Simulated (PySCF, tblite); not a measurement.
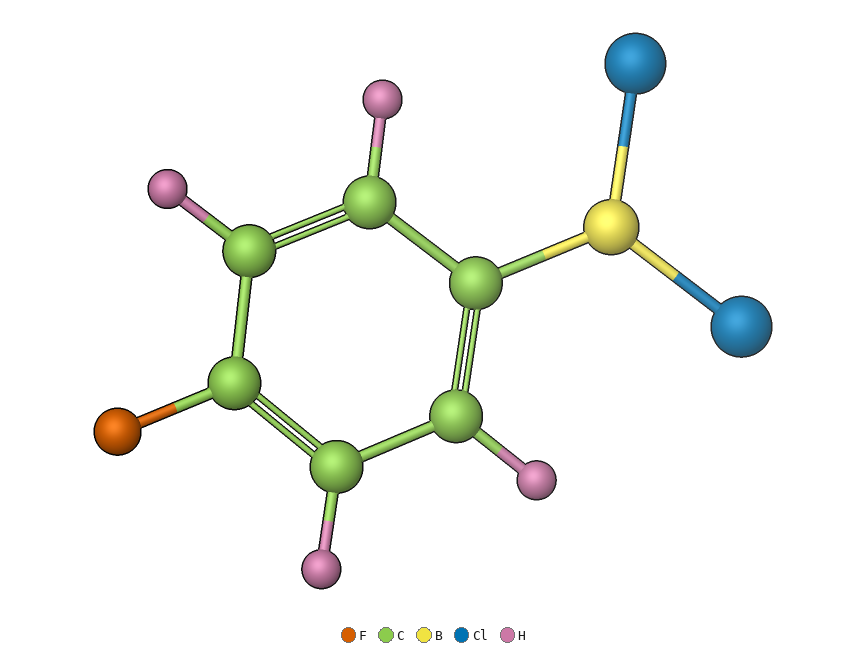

Ball-and-stick drawing of a structure. Double and triple bonds are drawn as two and three sticks.

Computed geometry: GFN2-xTB optimisation. A GFN2-xTB frequency run at this geometry shows a minimum.

Give the formula.

C₆H₄BCl₂F, 14 atoms: 6 carbon, 4 hydrogen, 1 boron, 2 chlorine and 1 fluorine.

How many atoms are distinct by symmetry?

9: 1 F, 1 C, 2 C, 2 C, 1 C, 1 B, 2 Cl, 2 H, 2 H.

Give a SMILES string for it.

Fc1ccc(B(Cl)Cl)cc1

Give the symmetry (Schoenflies symbol).

C2v.

The parts below concern this one geometry. Atoms keep their numbers from picture to picture.

Geometry

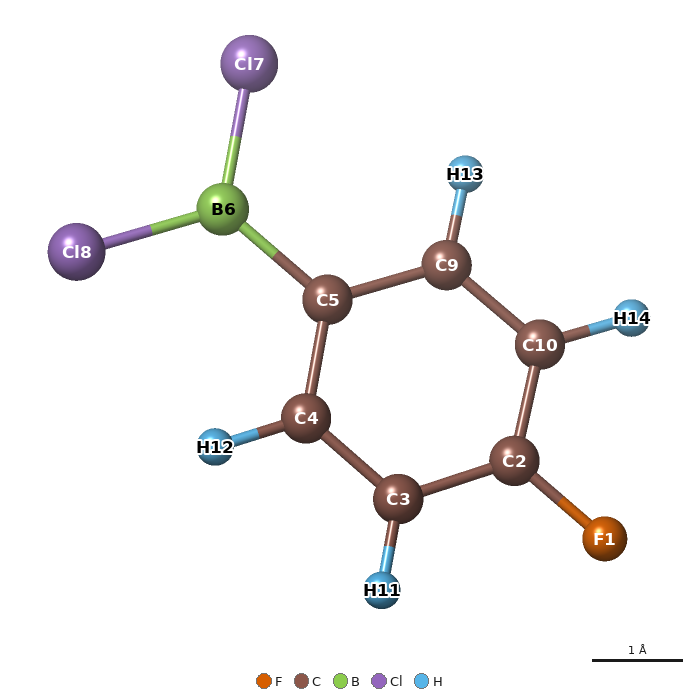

Atoms carry their numbers in the input. A GFN2-xTB frequency run at this geometry shows a minimum.

Describe the coordination of atom 2.

C2 has 3 neighbours (F1 at 1.34, C3 at 1.38, C10 at 1.38 Å); the arrangement is trigonal planar.

Describe the coordination of atom 4.

C4 has 3 neighbours (C3 at 1.38, C5 at 1.40, H12 at 1.08 Å); the arrangement is trigonal planar.

What is the geometry at B6?

B6 has 3 neighbours (C5 at 1.56, Cl7 at 1.72, Cl8 at 1.72 Å); the arrangement is trigonal planar.

Describe the coordination of atom 5.

C5 has 3 neighbours (C4 at 1.40, B6 at 1.56, C9 at 1.40 Å); the arrangement is trigonal planar.

What is the dihedral angle C10–C2–C3–C4?

0° in size, that is syn (eclipsed).

Dipole moment

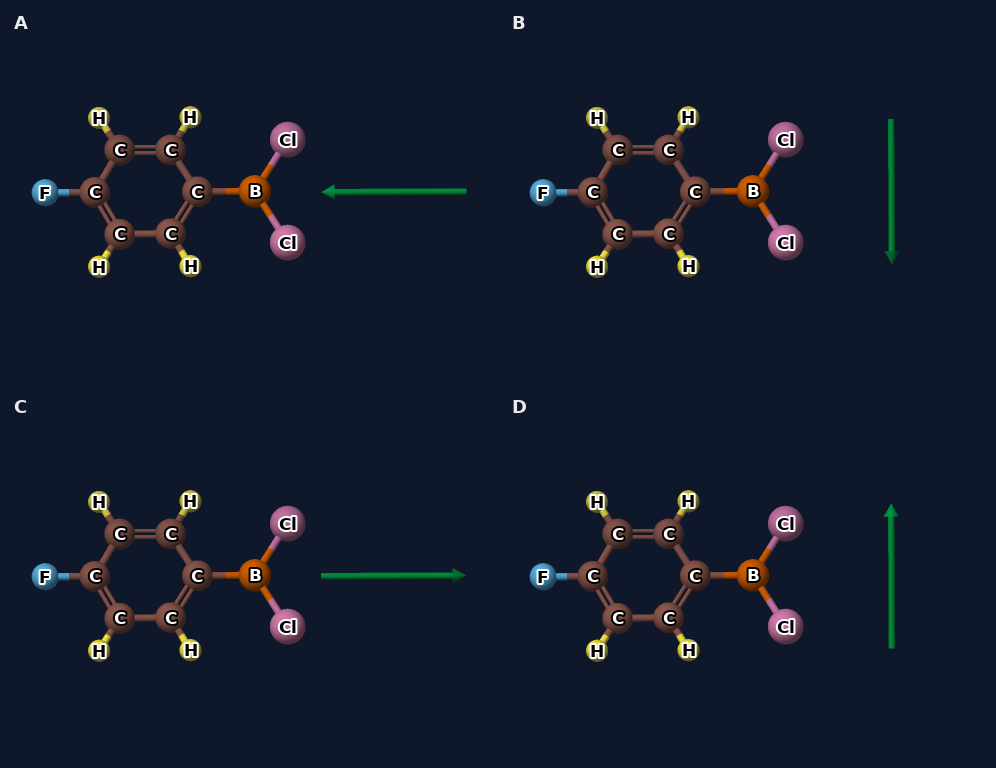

The same molecule four times, each with an arrow. A GFN2-xTB frequency run at this geometry shows a minimum. Method: PBE0/pcSseg-1, gas phase (PySCF 2.14.0).

Which arrow points along the dipole moment, from the negative to the positive end?

A. The dipole moment is 0.88 D.

Charges

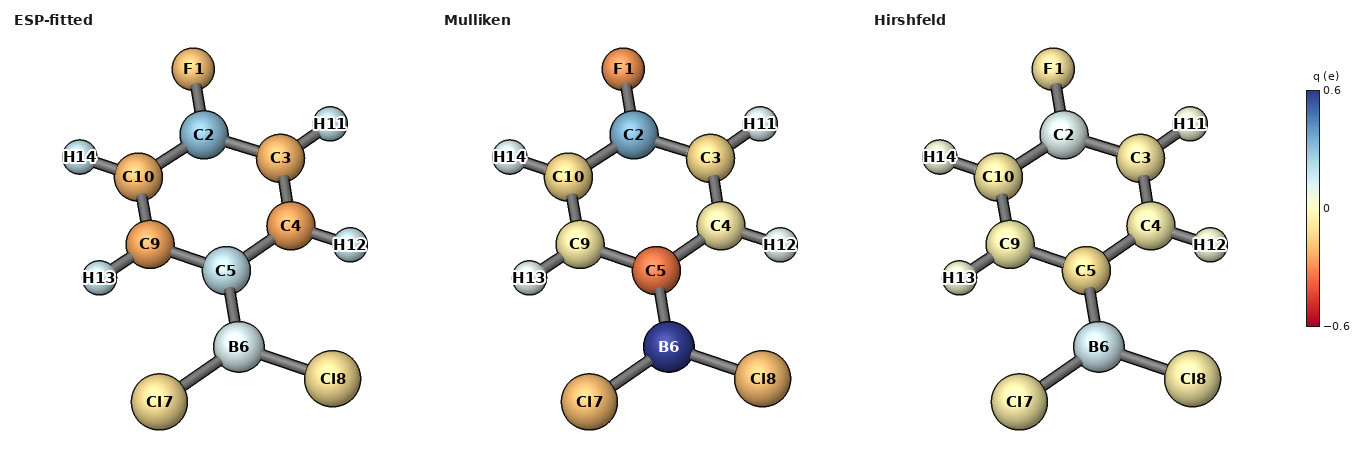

Atomic charges of one calculation by 3 schemes, on one colour scale. A GFN2-xTB frequency run at this geometry shows a minimum. Method: PBE0/pcSseg-1 (PySCF 2.14.0).

On which atom do the schemes disagree most?

On C5 (from −0.33 to 0.18 e).

List the charges (e), one line for each set of equivalent atoms.

```tsv
atom	ESP-fitted	Mulliken	Hirshfeld
F1	−0.18	−0.27	−0.08
C2	0.30	0.33	0.11
C3, C10	−0.21	−0.12	−0.06
C4, C9	−0.24	−0.05	−0.03
C5	0.18	−0.33	−0.10
B6	0.11	0.58	0.15
Cl7, Cl8	−0.10	−0.19	−0.05
H11, H14	0.18	0.11	0.06
H12, H13	0.16	0.10	0.04
```

Ring current

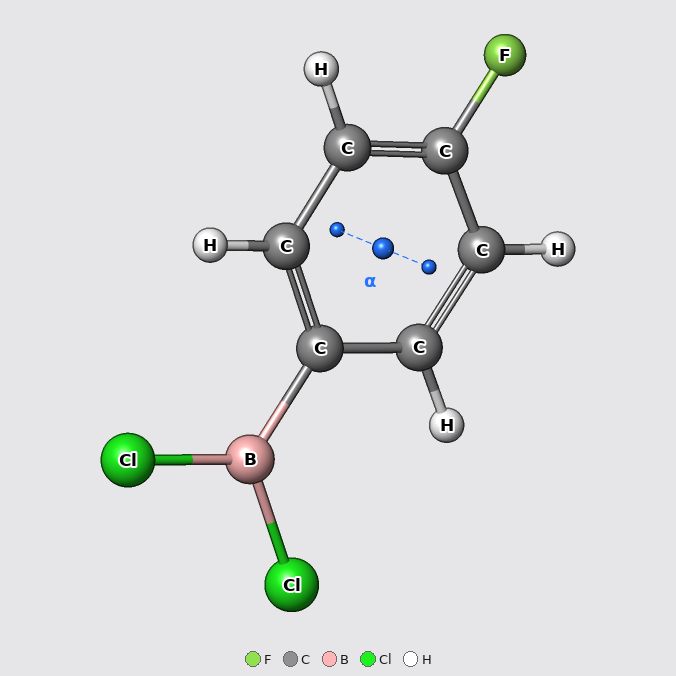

The small points mark where nucleus-independent chemical shifts (NICS) were computed: at the centre of each lettered ring and 1 Å above and below it. A GFN2-xTB frequency run at this geometry shows a minimum. Method: GIAO PBE0/pcSseg-1 NMR shielding, non-relativistic, gas phase (PySCF 2.14.0).

Give NICS(0), NICS(1) and the out-of-plane component NICS(1)zz for each ring (means of the two sides).

```json
{"ring": "α", "members": "C6", "NICS(0)": "−8.9", "NICS(1)": "−10.9", "NICS(1)zz": "−26.0"}
```

Values in ppm.

What do the values say about the ring currents?

Ring α: diatropic, as in an aromatic ring. NICS is one index among several.

Mulliken values depend strongly on the basis set and can even reverse the polarity of a bond. The geometry is semi-empirical. Around B such bond lengths and angles can be off by a tenth of an ångström or more and by several degrees, and values that hang on the shape move with them.

Wall times with 14 atoms in the input: PBE0/pcSseg-1 NMR shielding in PySCF, 26 s, on one thread of Arm Neoverse V2. The hosts were shared with other jobs, which can slow a run.
